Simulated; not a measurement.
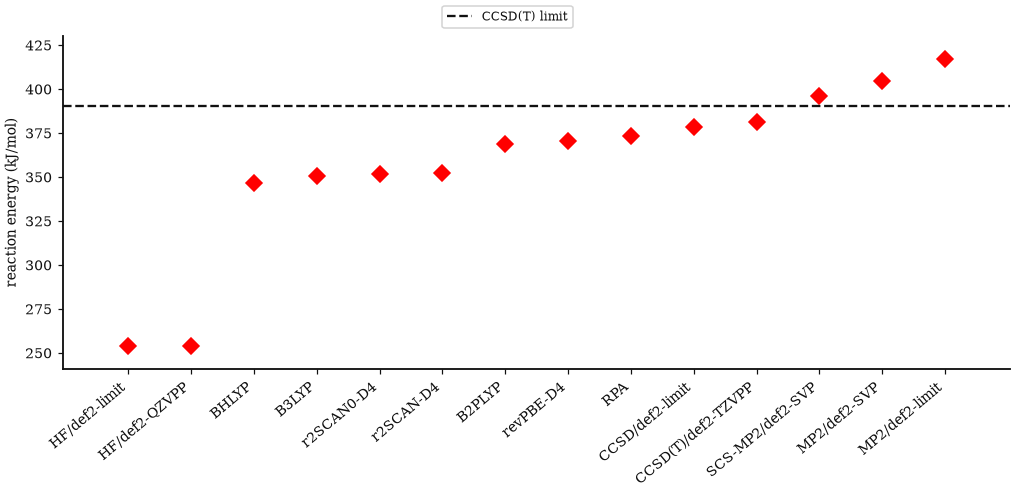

Electronic reaction energy of C₂H₇BrSi ([SiH3]CCBr) → CH₂Br ([CH2]Br) [doublet] + CH₅Si ([CH2][SiH3]) [doublet] (SMILES in brackets) at several levels (functionals in def2-TZVPP unless a basis is named), isolated molecules at PBE0-D4 triple-zeta geometries, minima by their frequencies, no zero-point or thermal terms. The line is frozen-core CCSD(T) at the basis limit (MP2 extrapolated from triple and quadruple zeta, plus CCSD(T) less MP2 in a smaller set). B2PLYP and RPA hold a correlation term that converges slowly with the basis, so part of the distance to the limit is basis error. No dispersion term is added to BHLYP, B3LYP and B2PLYP. The distance of CCSD(T)/def2-TZVPP, SCS-MP2/def2-SVP and MP2/def2-SVP to the limit includes basis error. The limit lies 9.6 kJ/mol from CCSD(T)/def2-TZVPP, so the line itself is uncertain by a part of that.

### Which level comes closest to the line (CCSD(T) limit), and which misses most?

Closest SCS-MP2/def2-SVP (396.1 kJ/mol), against 390.6 kJ/mol; farthest HF/def2-limit (253.7 kJ/mol).

### What range do the values span, the line included?

From 253.7 kJ/mol (HF/def2-limit) to 417.1 kJ/mol (MP2/def2-limit).

Note: no scalar relativity up to krypton; outer-core shells are correlated without core-valence functions, which makes the correlated values less sure; one conformer of each flexible molecule.
